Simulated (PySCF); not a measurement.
C4H5F3S

The calculation's input:

```
{"job": {"kind": "nmr", "xc": "PBE0", "basis": "pcSseg-1", "pop": false}, "charge": 0, "multiplicity": 1}
C     -1.964300    -0.098300     0.242600
C     -0.539900     0.104100     0.672200
S      0.126600     1.787300     0.701700
C      0.509900     0.378500    -0.347700
C      1.870600    -0.252100    -0.203400
F      2.249000    -0.418300     1.066600
F      1.886300    -1.476100    -0.768800
F      2.830600     0.453700    -0.813300
H     -2.218700     0.572000    -0.574800
H     -2.104000    -1.127200    -0.085400
H     -2.637500     0.095100     1.074100
H     -0.232600    -0.486700     1.530000
H      0.219700     0.468600    -1.390300
```

Command:

```sh
OMP_NUM_THREADS=1 python probes_run.py task.json out
```

Geometry: GFN2-xTB, NEB image 0 of 0 to 8.

The calculation used PySCF, PBE0/pcSseg-1, SCF density, gas phase, non-relativistic.

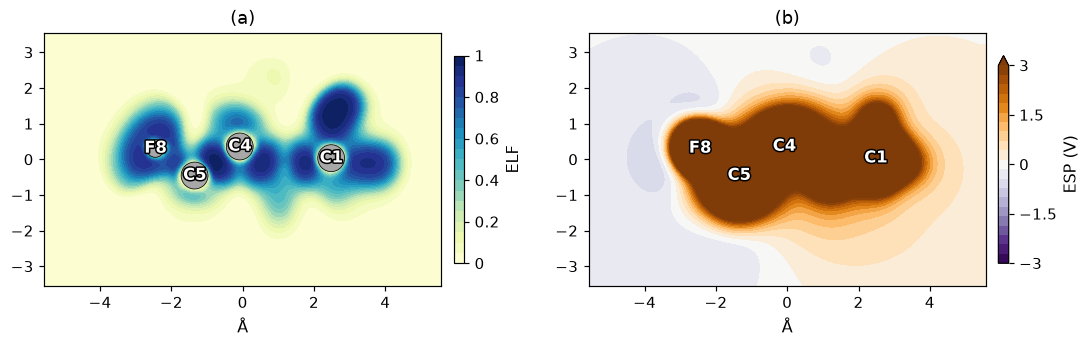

Figure 1. (a) ELF; (b) electrostatic potential on the plane of atoms C4, C5 and F8. Grey discs cover the atomic cores in the ELF map.

What do the fields say about this system?

Answer. The plane passes through C and F nuclei. C–F (1.34 Å): the ELF peaks at about 0.85 between the atoms, as expected for a polar covalent bond. C–C (1.51 Å): the ELF peaks at about 1 between the atoms; a shared electron pair. The ELF also peaks beside F8, away from the bonds: lone-pair regions. In this plane, outside the dense part of the molecule, the potential is most negative (−0.6 V) near F8.

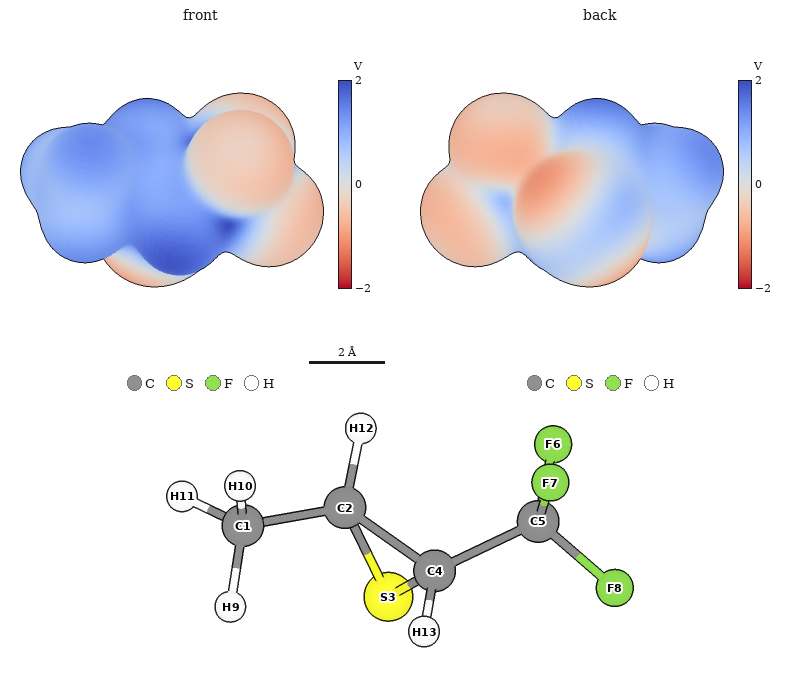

Figure 2. The molecular electrostatic potential painted on the density surface at 0.004 e/bohr³, seen from the front and from behind; the colour scale runs from red (negative) to blue (positive). The bare structure is drawn below in the same view.

Where is the surface potential most negative and most positive?

Answer. The most negative region (about −1.0 V, or −23 kcal/mol for a unit charge) lies over S3, the most positive (about +1.9 V, or +44 kcal/mol for a unit charge) over C5 and H13.

What dipole moment does the calculation give?

Answer. Its dipole moment is 2.80 D.

Cost: the PBE0/pcSseg-1 NMR shielding run behind this (13 atoms in its input) took 42 s of wall time on one thread of Arm Neoverse N1, with a peak memory of 0.75 GiB. The host was shared with other jobs.
